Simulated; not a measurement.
# Si on Pb(111): change of the work function, part 2 of 6

How does Si on the fcc site change the work function of Pb(111) as the layer fills?

Plane-wave DFT, PBE, built-in PAW (the session's first sound run).

So far, work function, upper face (eV): step 2 (the clean slab) 3.75.

**3. The covered slab, k-mesh 4×4×1, coverage 0.111 ML**

System of this step: Si/Pb(111). The cell holds 37 atoms: 36 Pb and 1 Si. Its edges and angles: a = 10.501 Å, b = 10.501 Å, c = 28.470 Å, α = 90.0°, β = 90.0°, γ = 60.0°. Vacuum lies along c.

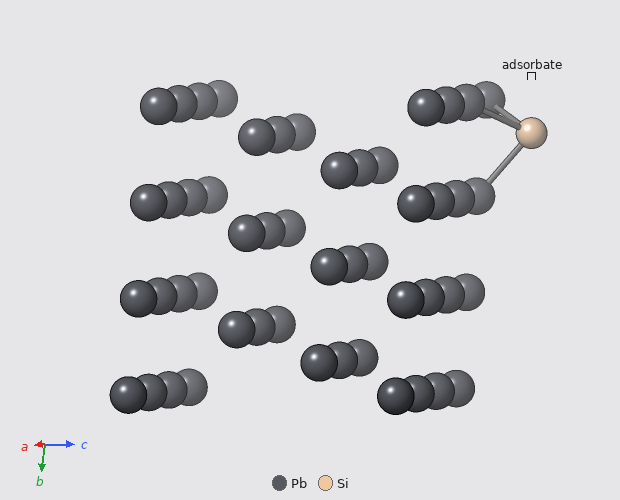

The cell of this step (lead dark grey, silicon light orange). Bonds to atoms that aren't drawn are left out. Some periodic images of atoms are drawn too.

The clean slab as it ended is repeated in the plane and the adsorbate is set on one face; the cell's size fixes the coverage, and the k-mesh shrinks with it to keep the sampling density about even. Adsorbate and upper layers relax, since the dipole depends on the height.

input.yaml reads:

```yaml
crystal:
  lattice:
    - [10.5005357007, 1.0e-10, 0.0]
    - [5.2502678503, 9.0937306702, 0.0]
    - [0.0, 0.0, 28.4704941664]
  atoms:
    - { symbol: Pb, position: [0.0, 0.0, 0.316116747] }
    - { symbol: Pb, position: [0.1111111111, 0.1111111111, 0.4164972959] }
    - { symbol: Pb, position: [0.2222222222, 0.2222222222, 0.5222009591] }
    - { symbol: Pb, position: [0.0, 0.0, 0.6210695261] }
    - { symbol: Pb, position: [0.0, 0.3333333333, 0.316116747] }
    - { symbol: Pb, position: [0.1111111111, 0.4444444444, 0.4164972959] }
    - { symbol: Pb, position: [0.2222222222, 0.5555555556, 0.5222009591] }
    - { symbol: Pb, position: [0.0, 0.3333333333, 0.6210695261] }
    - { symbol: Pb, position: [0.0, 0.6666666667, 0.316116747] }
    - { symbol: Pb, position: [0.1111111111, 0.7777777778, 0.4164972959] }
    - { symbol: Pb, position: [0.2222222222, 0.8888888889, 0.5222009591] }
    - { symbol: Pb, position: [0.0, 0.6666666667, 0.6210695261] }
    - { symbol: Pb, position: [0.3333333333, 0.0, 0.316116747] }
    - { symbol: Pb, position: [0.4444444444, 0.1111111111, 0.4164972959] }
    - { symbol: Pb, position: [0.5555555556, 0.2222222222, 0.5222009591] }
    - { symbol: Pb, position: [0.3333333333, 0.0, 0.6210695261] }
    - { symbol: Pb, position: [0.3333333333, 0.3333333333, 0.316116747] }
    - { symbol: Pb, position: [0.4444444444, 0.4444444444, 0.4164972959] }
    - { symbol: Pb, position: [0.5555555556, 0.5555555556, 0.5222009591] }
    - { symbol: Pb, position: [0.3333333333, 0.3333333333, 0.6210695261] }
    - { symbol: Pb, position: [0.3333333333, 0.6666666667, 0.316116747] }
    - { symbol: Pb, position: [0.4444444444, 0.7777777778, 0.4164972959] }
    - { symbol: Pb, position: [0.5555555556, 0.8888888889, 0.5222009591] }
    - { symbol: Pb, position: [0.3333333333, 0.6666666667, 0.6210695261] }
    - { symbol: Pb, position: [0.6666666667, 0.0, 0.316116747] }
    - { symbol: Pb, position: [0.7777777778, 0.1111111111, 0.4164972959] }
    - { symbol: Pb, position: [0.8888888889, 0.2222222222, 0.5222009591] }
    - { symbol: Pb, position: [0.6666666667, 0.0, 0.6210695261] }
    - { symbol: Pb, position: [0.6666666667, 0.3333333333, 0.316116747] }
    - { symbol: Pb, position: [0.7777777778, 0.4444444444, 0.4164972959] }
    - { symbol: Pb, position: [0.8888888889, 0.5555555556, 0.5222009591] }
    - { symbol: Pb, position: [0.6666666667, 0.3333333333, 0.6210695261] }
    - { symbol: Pb, position: [0.6666666667, 0.6666666667, 0.316116747] }
    - { symbol: Pb, position: [0.7777777778, 0.7777777778, 0.4164972959] }
    - { symbol: Pb, position: [0.8888888889, 0.8888888889, 0.5222009591] }
    - { symbol: Pb, position: [0.6666666667, 0.6666666667, 0.6210695261] }
    - { symbol: Si, position: [0.1111111111, 0.1111111111, 0.683883253] }
kpoints:
  mp_grid: { grid: [4, 4, 1] }
hamiltonian:
  xc: pbe
scf:
  occupations: { method: fermi_dirac, width: 0.1 }
  convergence: { dr2_threshold: 1.0e-08 }
efield:
  axis: 3
  dipole_correction: true
  ramp_position: 0.97
  ramp_width: 0.06
relax:
  f_tol: 0.02
  max_steps: 60
  constraints:
    - { sites: [0, 1, 4, 5, 8, 9, 12, 13, 16, 17, 20, 21, 24, 25, 28, 29, 32, 33] }
output:
  bader: true
  write_potential: true
  write_density: true
  volumetric_format: npy
```

On the command line:

```console
dft run input.yaml --threads 4 --pin off --max-ram 12288MiB --backend cpu --events-out ev --progress --plain --runs-dir out
```

Numbers of over 12 decimals in the logs are rounded to 6 here.

Output:

```text
[...]
Crystal: 37 atoms, lattice volume = 2718.620 Å³
Basis set: ecut = 420 eV, 53213 PW (Γ), exchange–correlation on 144×144×384 points (8 copies of the dense FFT grid, shifted against one another)
Bands: 305, of which v1, the nominal top of the filled ones, is band 254 counted from 1 (253 counted from 0)
Symmetry: 6 space group operations
[...]
k-points: 4 of 16 (time reversal used)
[...]
SCF iter   1: F=—  HF=-429262.252394 eV  |F-HF|=—  |Δ(HF+E_count)|=         —  Δρ=1.28e-3  dr2=7.06e-1  ethr=1.77e-3  p=-0.150 e·Å  D=-1.00e-2 V/Å  ΔV_dip=0.29 eV  dr2_dipole=3.15e-1  V_vac-E_F(+/−)=4.01/3.72 eV  ⟨swp⟩=7.5  Hψ=4898  notcnv=0  defer=14
[...]
SCF iter   8: F=-429262.231846 eV  HF=-429262.231846 eV  |F-HF|=1.91e-8  |Δ(HF+E_count)|=   4.79e-8  Δρ=3.25e-7  dr2=3.15e-9  ethr=1.97e-12  p=-0.190 e·Å  D=-1.27e-2 V/Å  ΔV_dip=0.36 eV  dr2_dipole=8.81e-12  V_vac-E_F(+/−)=4.14/3.78 eV  ⟨swp⟩=9.0  Hψ=9590  notcnv=0
SCF 1 converged in 8 iterations: F = -429262.231846 eV  dr2 = 3.15e-9
[...]
relax step   1: F+E_penalty+E_count = -429262.23184561 eV  Δ(F+E_penalty+E_count) = +0.000e0 eV  max|allowed force component| = 7.057e-1 eV/Å  Δτ_max = 0.0000 Å  (8 SCF iters, accepted)
[...]
SCF iter   8: F=-429262.335459 eV  HF=-429262.335459 eV  |F-HF|=1.94e-8  |Δ(HF+E_count)|=   4.78e-8  Δρ=2.25e-7  dr2=1.51e-9  ethr=1.97e-12  p=-0.197 e·Å  D=-1.31e-2 V/Å  ΔV_dip=0.37 eV  dr2_dipole=3.11e-14  V_vac-E_F(+/−)=4.14/3.77 eV  ⟨swp⟩=10.0  Hψ=8326  notcnv=0
SCF 2 converged in 8 iterations: F = -429262.335459 eV  dr2 = 1.51e-9
[...]
relax step   2: F+E_penalty+E_count = -429262.33545900 eV  Δ(F+E_penalty+E_count) = -1.036e-1 eV  max|allowed force component| = 1.118e-1 eV/Å  Δτ_max = 0.1521 Å  (8 SCF iters, accepted)
SCF iter   1: F=—  HF=-429262.342105 eV  |F-HF|=—  |Δ(HF+E_count)|=         —  Δρ=2.68e-4  dr2=2.50e-3  ethr=6.91e-6  p=-0.197 e·Å  D=-1.31e-2 V/Å  ΔV_dip=0.37 eV  dr2_dipole=2.43e-5  V_vac-E_F(+/−)=4.14/3.76 eV  ⟨swp⟩=5.0  Hψ=2795  notcnv=0  defer=29
[...]
SCF iter   7: F=-429262.342884 eV  HF=-429262.342884 eV  |F-HF|=7.22e-9  |Δ(HF+E_count)|=   6.58e-8  Δρ=2.07e-7  dr2=1.35e-9  ethr=1.97e-12  p=-0.201 e·Å  D=-1.34e-2 V/Å  ΔV_dip=0.38 eV  dr2_dipole=1.81e-12  V_vac-E_F(+/−)=4.14/3.76 eV  ⟨swp⟩=10.2  Hψ=8786  notcnv=0
SCF 3 converged in 7 iterations: F = -429262.342884 eV  dr2 = 1.35e-9
relax step   3: F+E_penalty+E_count = -429262.34288419 eV  Δ(F+E_penalty+E_count) = -7.425e-3 eV  max|allowed force component| = 3.844e-2 eV/Å  Δτ_max = 0.0524 Å  (7 SCF iters, accepted)
[...]
relax step   4: F+E_penalty+E_count = -429262.34551374 eV  Δ(F+E_penalty+E_count) = -2.630e-3 eV  max|allowed force component| = 3.737e-2 eV/Å  Δτ_max = 0.0779 Å  (7 SCF iters, accepted)
SCF iter   1: F=—  HF=-429262.345988 eV  |F-HF|=—  |Δ(HF+E_count)|=         —  Δρ=1.29e-4  dr2=2.01e-3  ethr=2.86e-6  p=-0.208 e·Å  D=-1.39e-2 V/Å  ΔV_dip=0.39 eV  dr2_dipole=5.18e-4  V_vac-E_F(+/−)=4.16/3.76 eV  ⟨swp⟩=5.0  Hψ=3039  notcnv=0  defer=29
[...]
SCF iter   6: F=-429262.347040 eV  HF=-429262.347040 eV  |F-HF|=5.59e-9  |Δ(HF+E_count)|=   8.61e-8  Δρ=3.62e-7  dr2=6.41e-9  ethr=1.97e-12  p=-0.208 e·Å  D=-1.38e-2 V/Å  ΔV_dip=0.39 eV  dr2_dipole=2.51e-10  V_vac-E_F(+/−)=4.15/3.76 eV  ⟨swp⟩=10.0  Hψ=8568  notcnv=0
SCF 5 converged in 6 iterations: F = -429262.347040 eV  dr2 = 6.41e-9
relax step   5: F+E_penalty+E_count = -429262.34704009 eV  Δ(F+E_penalty+E_count) = -1.526e-3 eV  max|allowed force component| = 8.653e-3 eV/Å  Δτ_max = 0.0279 Å  (6 SCF iters, accepted)
NSCF: frozen V_eff on 4 k-points
[...]
SCF converged after 6 iterations
Free energy (F): -429262.347040 eV
[...]
Internal energy: -429261.725540 eV  (E = F + TS)
E sigma→0 (E₀):  -429262.036290 eV
Entropy (-TS):   -0.621500 eV (-16.797 meV/atom)
Fermi energy:    2.112788 eV
Dipole field:    D = -0.013831 V/Å  (p = -0.207800 e·Å, saw-weighted, corrected)
Work function:   Φ+ = 4.1547 eV   Φ− = 3.7609 eV
[...]
--- Forces (eV/Å), atoms counted from 1 ---
  atom   1  Pb    -0.00537619    -0.00310394     0.05431757
  atom   2  Pb     0.00000000    -0.00000000    -0.05470454
  atom   3  Pb     0.00101568     0.00058640     0.00537993
  atom   4  Pb    -0.00174814    -0.00100929    -0.00804564
  atom   5  Pb    -0.00000000     0.00620789     0.05431757
  atom   6  Pb     0.00678051     0.00884606    -0.06279000
  atom   7  Pb     0.00158218    -0.00091347     0.00045286
  atom   8  Pb    -0.00000000     0.00201858    -0.00804564
  atom   9  Pb     0.02353753    -0.01358940     0.05942595
  atom  10  Pb    -0.00427066    -0.01029512    -0.06279000
  atom  11  Pb     0.00000000    -0.00117280     0.00537993
  atom  12  Pb    -0.00208810     0.00120556    -0.00087748
  atom  13  Pb     0.00537619    -0.00310394     0.05431757
  atom  14  Pb     0.01105116     0.00144906    -0.06279000
  atom  15  Pb    -0.00000000     0.00182694     0.00045286
  atom  16  Pb     0.00174814    -0.00100929    -0.00804564
  atom  17  Pb     0.00703302     0.00406052     0.04121968
  atom  18  Pb     0.00000000    -0.00000000    -0.06472452
  atom  19  Pb    -0.00158218    -0.00091347     0.00045286
  atom  20  Pb    -0.00176343    -0.00101812     0.00127722
  atom  21  Pb     0.00000000    -0.00812103     0.04121968
  atom  22  Pb     0.00427066    -0.01029512    -0.06279000
  atom  23  Pb    -0.00105353     0.00060825     0.00865260
  atom  24  Pb    -0.00000000     0.00203624     0.00127722
  atom  25  Pb    -0.00000000     0.02717880     0.05942595
  atom  26  Pb    -0.01105116     0.00144906    -0.06279000
  atom  27  Pb    -0.00101568     0.00058640     0.00537993
  atom  28  Pb     0.00000000    -0.00241113    -0.00087748
  atom  29  Pb    -0.00703302     0.00406052     0.04121968
  atom  30  Pb    -0.00678051     0.00884606    -0.06279000
  atom  31  Pb     0.00000000    -0.00121651     0.00865260
  atom  32  Pb     0.00176343    -0.00101812     0.00127722
  atom  33  Pb    -0.02353753    -0.01358940     0.05942595
  atom  34  Pb     0.00000000    -0.00000000     0.01490349
  atom  35  Pb     0.00105353     0.00060825     0.00865260
  atom  36  Pb     0.00208810     0.00120556    -0.00087748
  atom  37  Si     0.00000000    -0.00000000    -0.00415580
  max |Σ_I F_I| component: 1.33e-5 eV/Å
--- Band table (eV) ---
  k-point 0: bands = [... 250 lower, 1.5151, 1.5151, 1.5950, 1.5950, 1.6179, 1.6779, 1.6779, 1.7608, ... 47 higher]
  k-point 1: bands = [... 250 lower, 1.6431, 1.6947, 1.7004, 1.7991, 1.9368, 1.9829, 2.0936, 2.1269, ... 47 higher]
  k-point 2: bands = [... 250 lower, 2.0479, 2.1660, 2.3542, 2.5263, 2.5901, 2.6263, 2.7277, 2.7335, ... 47 higher]
  k-point 3: bands = [... 250 lower, 1.9707, 2.0819, 2.3327, 2.4213, 2.5143, 2.6279, 2.6911, 2.7916, ... 47 higher]
--- Relaxed structure (5 steps of the walk, 5 accepted, 0 SCFs on fresh bases) ---
  F+E_penalty+E_count = -429262.34704009 eV   max|allowed force component| = 8.653e-3 eV/Å
  atoms:
    - { symbol: Pb, position: [1.1111113280699722e-11, 1.111111328069972e-11, 0.316117] }
    - { symbol: Pb, position: [0.111111, 0.111111, 0.416497] }
    - { symbol: Pb, position: [0.221532, 0.221532, 0.526029] }
    - { symbol: Pb, position: [-0.00362465, -0.00362465, 0.628011] }
    - { symbol: Pb, position: [1.1111112030448567e-11, 0.333333, 0.316117] }
    - { symbol: Pb, position: [0.111111, 0.444444, 0.416497] }
    - { symbol: Pb, position: [0.221173, 0.556080, 0.523065] }
    - { symbol: Pb, position: [-0.00362465, 0.340583, 0.628011] }
    - { symbol: Pb, position: [-2.2222168549745902e-11, 0.666667, 0.316117] }
    - { symbol: Pb, position: [0.111111, 0.777778, 0.416497] }
    - { symbol: Pb, position: [0.221532, 0.890269, 0.526029] }
    - { symbol: Pb, position: [0.00081246, 0.666260, 0.620669] }
    - { symbol: Pb, position: [0.333333, 1.1111113280699718e-11, 0.316117] }
    - { symbol: Pb, position: [0.444444, 0.111111, 0.416497] }
    - { symbol: Pb, position: [0.556080, 0.221173, 0.523065] }
    - { symbol: Pb, position: [0.340583, -0.00362465, 0.628011] }
    - { symbol: Pb, position: [0.333333, 0.333333, 0.316117] }
    - { symbol: Pb, position: [0.444444, 0.444444, 0.416497] }
    - { symbol: Pb, position: [0.556080, 0.556080, 0.523065] }
    - { symbol: Pb, position: [0.333713, 0.333713, 0.623169] }
    - { symbol: Pb, position: [0.333333, 0.666667, 0.316117] }
    - { symbol: Pb, position: [0.444444, 0.777778, 0.416497] }
    - { symbol: Pb, position: [0.557462, 0.887936, 0.520752] }
    - { symbol: Pb, position: [0.333713, 0.665908, 0.623169] }
    - { symbol: Pb, position: [0.666667, -2.2222204306928896e-11, 0.316117] }
    - { symbol: Pb, position: [0.777778, 0.111111, 0.416497] }
    - { symbol: Pb, position: [0.890269, 0.221532, 0.526029] }
    - { symbol: Pb, position: [0.666260, 0.00081246, 0.620669] }
    - { symbol: Pb, position: [0.666667, 0.333333, 0.316117] }
    - { symbol: Pb, position: [0.777778, 0.444444, 0.416497] }
    - { symbol: Pb, position: [0.887936, 0.557462, 0.520752] }
    - { symbol: Pb, position: [0.665908, 0.333713, 0.623169] }
    - { symbol: Pb, position: [0.666667, 0.666667, 0.316117] }
    - { symbol: Pb, position: [0.777778, 0.777778, 0.416497] }
    - { symbol: Pb, position: [0.887936, 0.887936, 0.520752] }
    - { symbol: Pb, position: [0.666260, 0.666260, 0.620669] }
    - { symbol: Si, position: [0.111111, 0.111111, 0.692374] }
--- Bader charges: 37 sites ---
  site symbol  charge [e]  shift [e]
     0     Pb     -0.0088     0.0000
     1     Pb      0.0082     0.0000
     2     Pb      0.0082     0.0000
     3     Pb     -0.0155     0.0004
     4     Pb     -0.0088     0.0000
     5     Pb      0.0090     0.0000
     6     Pb     -0.0125     0.0000
     7     Pb     -0.0155     0.0004
     8     Pb      0.0005     0.0000
     9     Pb      0.0090     0.0000
    10     Pb      0.0082     0.0000
    11     Pb      0.0258     0.0000
    12     Pb     -0.0088     0.0000
    13     Pb      0.0090     0.0000
    14     Pb     -0.0125     0.0000
    15     Pb     -0.0156     0.0004
    16     Pb     -0.0009     0.0000
    17     Pb      0.0040     0.0000
    18     Pb     -0.0125     0.0000
    19     Pb      0.0232     0.0000
    20     Pb     -0.0009     0.0000
    21     Pb      0.0091     0.0000
    22     Pb      0.0177     0.0000
    23     Pb      0.0232     0.0000
    24     Pb      0.0005     0.0000
    25     Pb      0.0090     0.0000
    26     Pb      0.0082     0.0000
    27     Pb      0.0258     0.0000
    28     Pb     -0.0009     0.0000
    29     Pb      0.0090     0.0000
    30     Pb      0.0177     0.0000
    31     Pb      0.0232     0.0000
    32     Pb      0.0005     0.0000
    33     Pb     -0.0083     0.0000
    34     Pb      0.0177     0.0000
    35     Pb      0.0258     0.0000
    36     Si     -0.1712     0.0013
  estimated error of the sums over rays = 2.8e-4 e
```

It took 10 min on 4 threads of Arm Neoverse V1, shared host; peak memory 7.9 GiB.

Relaxation path:

```csv
step,energy less that of the first step (eV),largest force component (eV/Å)
1,0.0000,0.7057
2,-0.1036,0.1118
3,-0.1110,0.0384
4,-0.1137,0.0374
5,-0.1152,0.0087
```

Forces are held to the 6 operations that the run works with; a distortion that breaks them can't arise in this run.

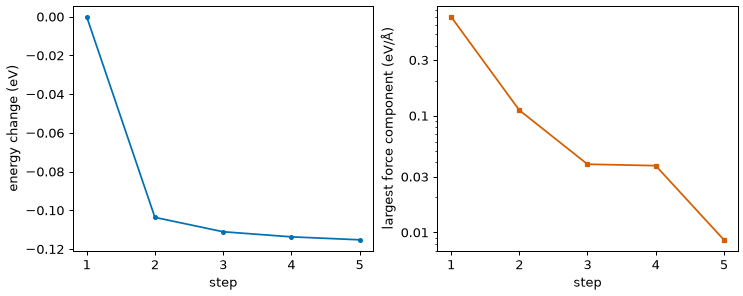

Energy and largest force along the relaxation.

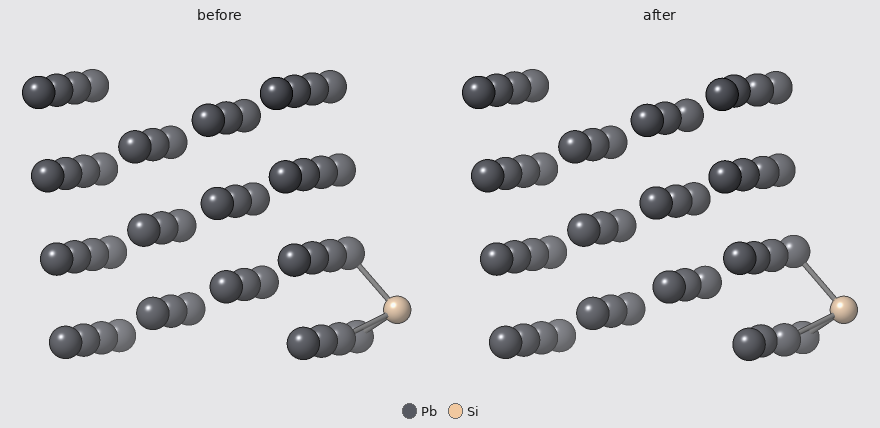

Before and after, at one scale. Bonds to atoms that aren't drawn are left out.

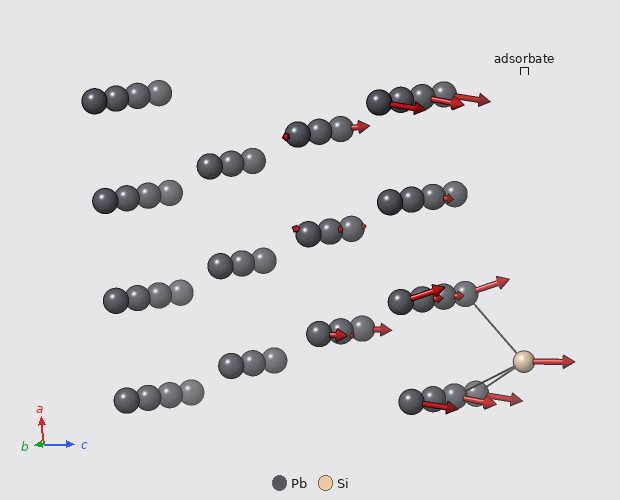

Displacements in the relaxation, exaggerated; the longest in the cell stands for 0.24 Å. Bonds to atoms that aren't drawn are left out. Some periodic images of atoms are drawn too.

The atoms that moved most (Å):

```csv
atom,dx,dy,dz,length
Si37,0.000,0.000,0.242,0.242
Pb4,-0.057,-0.033,0.198,0.208
Pb16,0.057,-0.033,0.198,0.208
Pb8,0.000,0.066,0.198,0.208
Pb3,-0.011,-0.006,0.109,0.110
Pb27,0.011,-0.006,0.109,0.110
Pb11,0.000,0.013,0.109,0.110
Pb24,0.000,-0.007,0.060,0.060
```

The relaxed structure:

```xyz
37
Lattice="10.5005 0.0000 0.0000 5.2503 9.0937 0.0000 0.0000 0.0000 28.4705" Properties=species:S:1:pos:R:3
Pb    0.0000    0.0000    9.0000
Pb    1.7501    1.0104   11.8579
Pb    3.4893    2.0146   14.9763
Pb   -0.0571   -0.0330   17.8798
Pb    1.7501    3.0312    9.0000
Pb    3.5002    4.0417   11.8579
Pb    5.2420    5.0568   14.8919
Pb    1.7501    3.0972   17.8798
Pb    3.5002    6.0625    9.0000
Pb    5.2503    7.0729   11.8579
Pb    7.0004    8.0959   14.9763
Pb    3.5066    6.0588   17.6708
Pb    3.5002    0.0000    9.0000
Pb    5.2503    1.0104   11.8579
Pb    7.0004    2.0113   14.8919
Pb    3.5573   -0.0330   17.8798
Pb    5.2503    3.0312    9.0000
Pb    7.0004    4.0417   11.8579
Pb    8.7587    5.0568   14.8919
Pb    5.2562    3.0347   17.7419
Pb    7.0004    6.0625    9.0000
Pb    8.7504    7.0729   11.8579
Pb   10.5155    8.0746   14.8261
Pb    7.0004    6.0556   17.7419
Pb    7.0004    0.0000    9.0000
Pb    8.7504    1.0104   11.8579
Pb   10.5114    2.0146   14.9763
Pb    7.0004    0.0074   17.6708
Pb    8.7504    3.0312    9.0000
Pb   10.5005    4.0417   11.8579
Pb   12.2506    5.0694   14.8261
Pb    8.7445    3.0347   17.7419
Pb   10.5005    6.0625    9.0000
Pb   12.2506    7.0729   11.8579
Pb   13.9857    8.0746   14.8261
Pb   10.4941    6.0588   17.6708
Si    1.7501    1.0104   19.7122
```

Numbers from this step:

```yaml
energy_at_zero_smearing: -429262.0363 eV
work_function_upper_face: 4.155 eV
work_function_lower_face: 3.761 eV
dipole_along_the_normal: -0.2078 e·Å
step_between_the_vacuum_levels: 0.3938 eV
```

Running mean over 2.858 Å of the planar mean; the ramp of the sawtooth is left out. Table of electron's electrostatic potential energy less the Fermi level by z:

```csv
z (Å),electron's electrostatic potential energy less the Fermi level (eV)
4,3.76
6,3.61
8,-3.19
10,-5.49
12,-5.44
14,-4.82
16,-5.44
18,-5.33
20,2.31
22,4.08
24,4.15
```

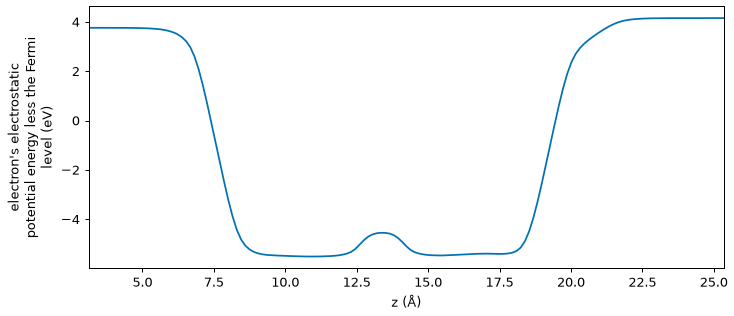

Electron's electrostatic potential energy less the Fermi level, plotted against z.

The relaxation took 5 steps and lowered the energy by 0.12 eV; the largest force on the free atoms ends at 0.0087 eV/Å.

The covered face has 4.15 eV, +0.41 eV against the clean one; the bare back face has moved by +0.02 eV, a measure of how thin the slab is.

(Part 2 of 6 ends here.)

[Logs are printed without paths, hosts, clocks, repeated set-up lines and the standing remarks that a program may print on its own settings, such as how far it seeks lower states.]

[Hosts, paths, dates, database ids (printed as entryN), source tags and the programs' standing remarks are cut or masked in the printed files.]

[Maps of the electrostatic potential energy from the program leave out the sawtooth potential of an applied field or a dipole correction, so their vacuum need not be flat; planar profiles and work functions include it.]
